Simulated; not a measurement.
# Stretching a chain: linear Os chain

Runs of a linear Os chain, by PBE; each point is a run of its own. Spin–orbit coupling is left out.

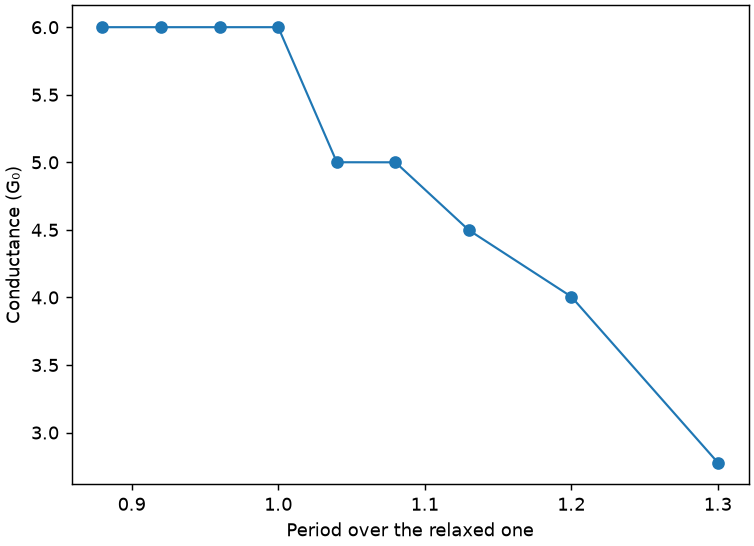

At the relaxed period the conductance is 6.00 G₀; squeezed to 0.88 of it the chain has 6.00 and drawn out to 1.30 it has 2.78. The sizes of the chain's magnetic moments add up to 0.0 μB a cell at 0.88 and 3.5 at 1.3. They change most between 1 and 1.04, from 0.0 to 1.4 μB, where the conductance goes from 6.00 to 5.00 G₀; runs started from other moments may change elsewhere. The atoms stay evenly spaced along the axis here, where a real chain might bend, pair up or break. The values count the open channels of a perfect chain, without contacts. Thermal smearing or an odd number of channels over both spins keeps some of them from being whole numbers.

Values given without a source come from calculations.

Wall times in the study that this comes from, which may hold more runs than are used here (SCF and transmission, PBE, spin-polarised, Os, 1 atom, cutoff 420 eV), all on 4 threads of Arm Neoverse V2, shared host:

| k-mesh | wall time |
| --- | --- |
| 1×1×41 | 23 s |
| 1×1×39 | 21 s |
| 1×1×38 | 19 s |
| 1×1×36 | 19 s |
| 1×1×35 | 21 s |
| 1×1×34 | 18 s |
| 1×1×32 | 26 s |
| 1×1×30 | 34 s |
| 1×1×28 | 17 s |
